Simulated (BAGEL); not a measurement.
# CH5AlO2 (SMILES C[Al](O)O), step by step

Wanted: a single-point energy (HF/cc-pVDZ), then the energy (NEVPT2(2,2)/cc-pVDZ), then the energy (CASPT2(2,2)/cc-pVDZ) of CH5AlO2. 

The results are computed with BAGEL 1.2.2.

## 1. The structure to begin with

CH5AlO2 has 9 atoms, charge 0, and is taken as a singlet. SMILES: `C[Al](O)O`. The C1–H6 distance was set to 2.511 Å, away from the relaxed value. At this shape the atoms don't form one bonded unit as the SMILES string has it.

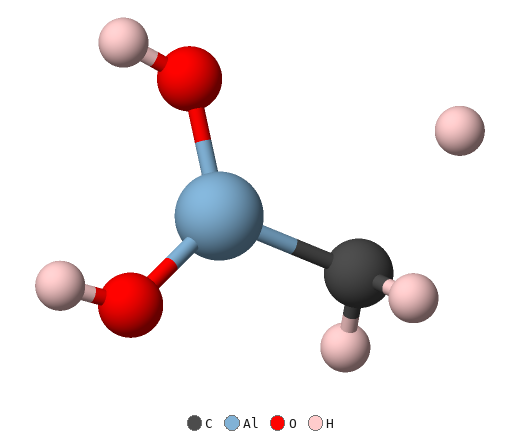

Viewed from a chosen angle; carbon dark grey, aluminium light blue, oxygen red, hydrogen pink.

## 2. The energy at HF/cc-pVDZ (density fitting with svp-jkfit) (run 1)

Input file calc.json:

```json
{ "bagel": [

{
  "title": "molecule",
  "basis": "cc-pvdz.json",
  "df_basis": "svp-jkfit",
  "angstrom": false,
  "geometry": [
    { "atom": "C", "xyz": [     1.80869467,     0.24565495,    -2.52005183 ] },
    { "atom": "Al", "xyz": [     1.85370794,    -2.42401784,    -0.02614247 ] },
    { "atom": "O", "xyz": [     3.66601199,    -5.01286704,    -0.57860390 ] },
    { "atom": "O", "xyz": [     0.09163282,    -2.10019437,     2.63555567 ] },
    { "atom": "H", "xyz": [     1.42723455,    -0.50545450,    -4.40639535 ] },
    { "atom": "H", "xyz": [    -1.47521470,     3.52152353,    -1.51884848 ] },
    { "atom": "H", "xyz": [     3.64352425,     1.19312583,    -2.61569087 ] },
    { "atom": "H", "xyz": [     3.83720228,    -6.42912229,     0.52507174 ] },
    { "atom": "H", "xyz": [    -0.00360938,    -3.30149327,     3.97786593 ] }
  ]
},

{ "title": "hf" },

{ "title": "print", "file": "orbitals.molden", "orbitals": true }

]}
```

The basis set cc-pVDZ is read from a file made from the Basis Set Exchange's data (not shown).

On the command line:

```bash
$ BAGEL_NUM_THREADS=1 BAGEL calc.json > calc.out
```

Output:

```text
* using 1 threads per process

  ===============================================================
  ===============================================================

  *** Geometry ***

  { "atom" : "C", "xyz" : [      1.808695,      0.245655,     -2.520052 ] },
  { "atom" : "Al", "xyz" : [      1.853708,     -2.424018,     -0.026142 ] },
  { "atom" : "O", "xyz" : [      3.666012,     -5.012867,     -0.578604 ] },
[... 5 lines of this table left out ...]
  { "atom" : "H", "xyz" : [     -0.003609,     -3.301493,      3.977866 ] },

  Number of auxiliary basis functions:      447

  Since a DF basis is specified, we compute 2- and 3-index integrals:
    o Being stored without compression. Storage requirement is 0.026 GB

  Number of basis functions:       85
  Number of electrons      :       40

    * METHOD: MOLECULE                             0.12

  *** RHF ***

  === Nuclear Repulsion ===
   155.1064826346

      * DIIS with orbital gradients will be used.

  === RHF iteration (cc-pvdz.json) ===
      0       -431.83928886          0.02367773           0.03
      1       -432.10128245          0.01877984           0.03
      2       -432.32579021          0.00191714           0.03
[... 11 lines of this table left out ...]
     14       -432.33087332          0.00000001           0.03
    * SCF iteration converged.

    * Permanent dipole moment:
           (   -0.749604,     1.313644,    -0.324181) a.u.

    * METHOD: HF                                   0.49

    * METHOD: PRINT                                0.01

  ===============================================================
```

It took 0.78 s on 1 thread of AMD EPYC 9R45 (Zen 5), shared host; peak memory 0.15 GiB.

## 3. The energy at NEVPT2(2,2)/cc-pVDZ (density fitting with svp-jkfit) (run 2)

Input file input.json:

```json
{ "bagel" : [

{
  "title" : "molecule",
  "basis" : "cc-pvdz.json",
  "df_basis" : "svp-jkfit",
  "geometry" : [
    { "atom" : "C", "xyz" : [  1.80869467,  0.24565495, -2.52005183 ] },
    { "atom" : "Al", "xyz" : [  1.85370794, -2.42401784, -0.02614247 ] },
    { "atom" : "O", "xyz" : [  3.66601199, -5.01286704, -0.57860390 ] },
    { "atom" : "O", "xyz" : [  0.09163282, -2.10019437,  2.63555567 ] },
    { "atom" : "H", "xyz" : [  1.42723455, -0.50545450, -4.40639535 ] },
    { "atom" : "H", "xyz" : [ -1.47521470,  3.52152353, -1.51884848 ] },
    { "atom" : "H", "xyz" : [  3.64352425,  1.19312583, -2.61569087 ] },
    { "atom" : "H", "xyz" : [  3.83720228, -6.42912229,  0.52507174 ] },
    { "atom" : "H", "xyz" : [ -0.00360938, -3.30149327,  3.97786593 ] }
  ]
},
{ "title" : "hf" },
{ "title" : "casscf", "nstate" : 1, "nact" : 2, "nclosed" : 19, "active" : [20, 21], "maxiter" : 200, "natocc" : true },
{ "title" : "nevpt2", "nstate" : 1, "nact" : 2, "nclosed" : 19, "active" : [20, 21], "maxiter" : 200, "natocc" : true, "ncore" : 8 },
{ "title" : "print", "file" : "orbitals.molden", "orbitals" : true }

]}
```

The basis set cc-pVDZ is read from a file made from the Basis Set Exchange's data (not shown).

On the command line:

```bash
$ BAGEL_NUM_THREADS=1 BAGEL input.json > input.out
```

Output:

```text
* using 1 threads per process

  ===============================================================
  ===============================================================

  *** Geometry ***

  { "atom" : "C", "xyz" : [      1.808695,      0.245655,     -2.520052 ] },
  { "atom" : "Al", "xyz" : [      1.853708,     -2.424018,     -0.026142 ] },
  { "atom" : "O", "xyz" : [      3.666012,     -5.012867,     -0.578604 ] },
[... 5 lines of this table left out ...]
  { "atom" : "H", "xyz" : [     -0.003609,     -3.301493,      3.977866 ] },

[... 23 lines left out ...]
    * SCF iteration converged.
[... 1 line left out ...]
    * Permanent dipole moment:
[... 27 lines left out ...]
    * Second-order optimization converged. *
[... 9 lines left out ...]
     * ci vector, state   0, <S^2> = 0.0000
[... 3 lines left out ...]
    * METHOD: CASSCF                               1.63

    * freezing 8 orbitals

  === DF-NEVPT2 calculation ===

    * 3-index integral transformation done
    * assembly done

      NEVPT2 correlation energy:   -0.5577083689      0.10

          (+0)     -0.5137502433
          (+0)'    -0.0088826368
          (+1)     -0.0063815438
          (+1)'    -0.0000000000
          (+2)     -0.0001965398
          (-1)     -0.0275414986
          (-1)'     0.0000000000
          (-2)     -0.0009559065

      NEVPT2 total energy:       -432.9757736835

    * METHOD: NEVPT2                               0.17

    * METHOD: PRINT                                0.01

  ===============================================================
```

It took 2.6 s on 1 thread of AMD EPYC 9R45 (Zen 5), shared host; peak memory 0.15 GiB.

## 4. The energy at CASPT2(2,2)/cc-pVDZ (density fitting with svp-jkfit) (run 3)

Input file input.json:

```json
{ "bagel": [

{
  "title": "molecule",
  "basis": "cc-pvdz.json",
  "df_basis": "svp-jkfit",
  "geometry": [
    { "atom": "C", "xyz": [  1.80869467,  0.24565495, -2.52005183 ] },
    { "atom": "Al", "xyz": [  1.85370794, -2.42401784, -0.02614247 ] },
    { "atom": "O", "xyz": [  3.66601199, -5.01286704, -0.57860390 ] },
    { "atom": "O", "xyz": [  0.09163282, -2.10019437,  2.63555567 ] },
    { "atom": "H", "xyz": [  1.42723455, -0.50545450, -4.40639535 ] },
    { "atom": "H", "xyz": [ -1.47521470,  3.52152353, -1.51884848 ] },
    { "atom": "H", "xyz": [  3.64352425,  1.19312583, -2.61569087 ] },
    { "atom": "H", "xyz": [  3.83720228, -6.42912229,  0.52507174 ] },
    { "atom": "H", "xyz": [ -0.00360938, -3.30149327,  3.97786593 ] }
  ]
},
{ "title": "hf" },
{ "title": "casscf", "nstate": 1, "nact": 2, "nclosed": 19, "active": [20, 21], "maxiter": 200, "natocc": "true" },
{ "title": "print", "file": "orbitals.molden", "orbitals": "true" },
{ "title": "smith", "method": "caspt2", "ms": "true", "xms": "true", "sssr": "true", "shift": 0.2, "shift_imag": "true", "ncore": 8 }

]}
```

The basis set cc-pVDZ is read from a file made from the Basis Set Exchange's data (not shown).

On the command line:

```bash
$ BAGEL_NUM_THREADS=1 BAGEL input.json > input.out
```

Output:

```text
* using 1 threads per process

  ===============================================================
  ===============================================================

  *** Geometry ***

  { "atom" : "C", "xyz" : [      1.808695,      0.245655,     -2.520052 ] },
  { "atom" : "Al", "xyz" : [      1.853708,     -2.424018,     -0.026142 ] },
  { "atom" : "O", "xyz" : [      3.666012,     -5.012867,     -0.578604 ] },
[... 5 lines of this table left out ...]
  { "atom" : "H", "xyz" : [     -0.003609,     -3.301493,      3.977866 ] },

[... 25 lines left out ...]
    * Permanent dipole moment:
[... 37 lines left out ...]
     * ci vector, state   0, <S^2> = 0.0000
[... 21 lines left out ...]
       #      aibj      arbs      arbi      airj      risj      airs      arst      rist         Etot      error   time
[... 7 lines left out ...]
      ------------------------------------------------------------------------------------------------------------------

    * CASPT2 energy : state  0     -432.9801426524
        w/o shift correction       -432.9775822948
        reference weight              0.8549565906

    * METHOD: SMITH                                0.30

  ===============================================================
```

Wall time 2.7 s (1 thread of AMD EPYC 9R45 (Zen 5), shared host); peak memory 0.17 GiB.

## 5. Outcome

| quantity | value |
| --- | --- |
| run 1, HF/cc-pVDZ: total energy | -432.33087 Eh |
| run 1, HF/cc-pVDZ: dipole moment | 3.93 D |
| run 1, HF/cc-pVDZ: HOMO energy | -8.51 eV |
| run 1, HF/cc-pVDZ: LUMO energy | 0.15 eV |
| run 1, HF/cc-pVDZ: HOMO–LUMO gap | 8.66 eV |
| run 2, NEVPT2(2,2)/cc-pVDZ: total energy | -432.97577 Eh |
| run 3, CASPT2(2,2)/cc-pVDZ: total energy | -432.98014 Eh |
